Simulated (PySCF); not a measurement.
**Geometry relaxation, with input and output: CH$_{5}$B**

System: CH$_{5}$B.
Method: PBE0-D3(BJ)/def2-SVP geometry optimisation, gas phase (PySCF 2.14.0).

It belongs to a series of runs on one base structure; here: H on C replaced by BH2.

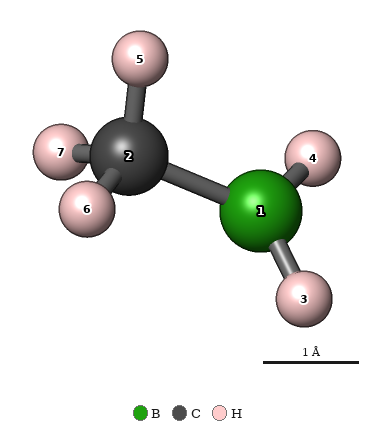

Fig. 1: The structure as given in the input (ball-and-stick view, seen at a tilt; atoms are numbered from 1 in the order of the input).

## The input
```
{"job": {"xc": "PBE0", "basis": "def2-SVP", "d3": "d3bj", "grid": 1, "shake": 0.01, "kind": "geom"}, "charge": 0, "multiplicity": 1}
B      0.915510     0.071220     0.004110
C     -0.663190    -0.107230    -0.013980
H      1.608280    -0.809490    -0.123570
H      1.363200     1.178210     0.124350
H     -1.095160     0.267290     0.904010
H     -0.993370    -1.124400    -0.143740
H     -1.101310     0.495300    -0.801110
```

The first line tells a small driver script what to run in PySCF; the rest is the geometry in Å.

Run as:
```bash
OMP_NUM_THREADS=1 python <driver script> task.json out
```

## Log
```
step   0  E = -65.79206742  max force = 0.045948
step   1  E = -65.79692615  max force = 0.007508
step   2  E = -65.79711374  max force = 0.002065
step   3  E = -65.79713789  max force = 0.000912
step   4  E = -65.79714685  max force = 0.000258
optimisation converged
```

## Trajectory as extended XYZ (Å, eV, eV/Å), 5 frames, from step=0 to step=4
```
7
Properties=species:S:1:pos:R:3:forces:R:3 step=0 energy=-1790.29334
B     0.9155    0.0712    0.0041   -2.3627   1.5850   0.1017
C    -0.6632   -0.1072   -0.0140    1.3943  -0.1229  -0.0307
H     1.6083   -0.8095   -0.1236    1.5208  -1.7998  -0.2138
H     1.3632    1.1782    0.1244    0.1721   0.2203   0.0700
H    -1.0952    0.2673    0.9040   -0.2671   0.3888   0.7015
H    -0.9934   -1.1244   -0.1437   -0.2303  -0.7625  -0.1137
H    -1.1013    0.4953   -0.8011   -0.2271   0.4910  -0.5150
7
Properties=species:S:1:pos:R:3:forces:R:3 step=1 energy=-1790.42556
B     0.9900    0.1113   -0.0803    0.3233  -0.3861   0.0503
C    -0.5499   -0.0754   -0.0180   -0.2653  -0.0137  -0.0358
H     1.7523   -0.8395   -0.2370   -0.2132   0.3064   0.0134
H     1.4835    1.2097    0.0397   -0.0206   0.0597  -0.0141
H    -0.9548    0.3338    0.9290    0.0983   0.0088  -0.0710
H    -0.9145   -1.1069   -0.1358    0.0387   0.0484   0.0036
H    -1.0185    0.5540   -0.8013    0.0388  -0.0234   0.0537
7
Properties=species:S:1:pos:R:3:forces:R:3 step=2 energy=-1790.43066
B     0.9912    0.0984   -0.0752    0.1062  -0.0406  -0.0174
C    -0.5536   -0.0787   -0.0193   -0.0470  -0.0551  -0.0316
H     1.7633   -0.8270   -0.2399   -0.1048   0.0552   0.0146
H     1.4716    1.2051    0.0398   -0.0135   0.0242   0.0144
H    -0.9450    0.3393    0.9265    0.0334   0.0136   0.0045
H    -0.9255   -1.1060   -0.1350    0.0015   0.0040   0.0062
H    -1.0139    0.5559   -0.8006    0.0241  -0.0014   0.0094
7
Properties=species:S:1:pos:R:3:forces:R:3 step=3 energy=-1790.43132
B     0.9918    0.1014   -0.0748   -0.0234   0.0148  -0.0174
C    -0.5528   -0.0817   -0.0212    0.0165   0.0114  -0.0081
H     1.7487   -0.8272   -0.2407    0.0469  -0.0289  -0.0011
H     1.4715    1.2095    0.0434   -0.0213  -0.0154   0.0093
H    -0.9361    0.3401    0.9254   -0.0129   0.0116   0.0216
H    -0.9241   -1.1090   -0.1343    0.0042  -0.0032   0.0041
H    -1.0110    0.5538   -0.8015   -0.0100   0.0096  -0.0083
7
Properties=species:S:1:pos:R:3:forces:R:3 step=4 energy=-1790.43156
B     0.9916    0.0992   -0.0769    0.0013   0.0133   0.0063
C    -0.5531   -0.0813   -0.0215    0.0018  -0.0051  -0.0075
H     1.7546   -0.8267   -0.2409    0.0059  -0.0126  -0.0047
H     1.4675    1.2077    0.0449   -0.0052   0.0005   0.0017
H    -0.9352    0.3416    0.9258    0.0013   0.0034   0.0032
H    -0.9257   -1.1083   -0.1334   -0.0023  -0.0006   0.0020
H    -1.0117    0.5547   -0.8017   -0.0028   0.0011  -0.0009
```

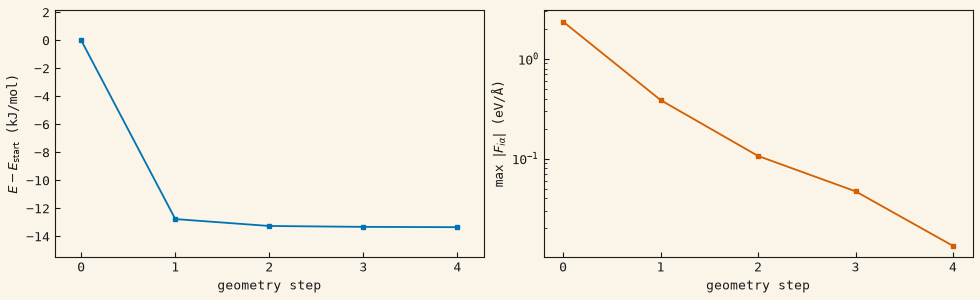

Fig. 2: Progress of the relaxation, step by step (steps are counted from 0).

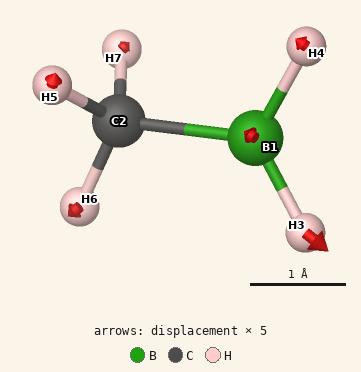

Fig. 3: The starting structure with the displacements as red arrows, magnified 5 times (ball-and-stick view, seen at a tilt). The two geometries are laid on each other by the best rigid fit. Over 4 geometry steps the energy falls by 13.3 kJ/mol. Largest force component: 2.4 eV/Å at the start, 0.013 eV/Å at the end. H3 moves most after the best rigid fit: 0.063 Å. Largest moves by element: H 0.063 Å, B 0.033 Å, C 0.013 Å. Among the contacts that change: B1–H3 1.128 → 1.211 Å, B1–C2 1.589 → 1.556 Å, C2–H5 1.081 → 1.106 Å, C2–H6 1.077 → 1.098 Å. Among the angles that change: H3–B1–H4 120.2° → 117.7°. (Atoms are counted from 1 in the order of the input.)

## Key numbers

- outcome: converged
- total energy: −65.797147 hartree
- dipole moment: 0.78 D
- point group: Cs
- hardware: 1 CPU thread, shared host
- wall time: 3.2 s
- peak memory: 0.26 GiB

Hardware: one thread of Arm Neoverse V1. The machine was shared with other jobs.
